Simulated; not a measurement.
# Layer-resolved density of states of Y/Hf(0001)

The density of states of Y/Hf(0001), projected onto the atoms of each layer (PBE, 6 × 6 k-points in the plane). Symbols along the top name the layers, the dashed line is the Fermi level. The brightest or darkest 1 % of values share one colour.

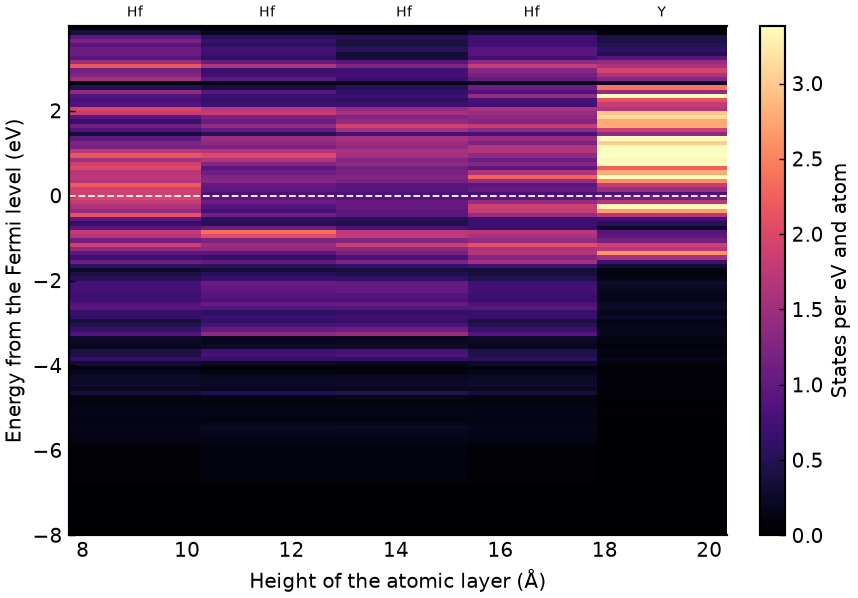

Within 1 eV of the Fermi level the Y layer at 19.1 Å (one atom a cell, where full layers have four) has the most states, 2.06 per eV and atom, and the Hf layer at 14.2 Å the fewest, 1.08. There is one Y atom to 35.5 Å² of surface. Y sits on the upper face alone, in fcc hollows; whether it would rather sit elsewhere isn't told here. The lower face is bare. Spin–orbit coupling is left out.

Unless a measurement is named, the values are calculated.

Measured cost: 9.9 min on 4 threads of Arm Neoverse V1, shared host (relaxation of atoms and DOS, PBE, YHf16, 17 atoms, k-mesh 6×6×1, cutoff 420 eV).
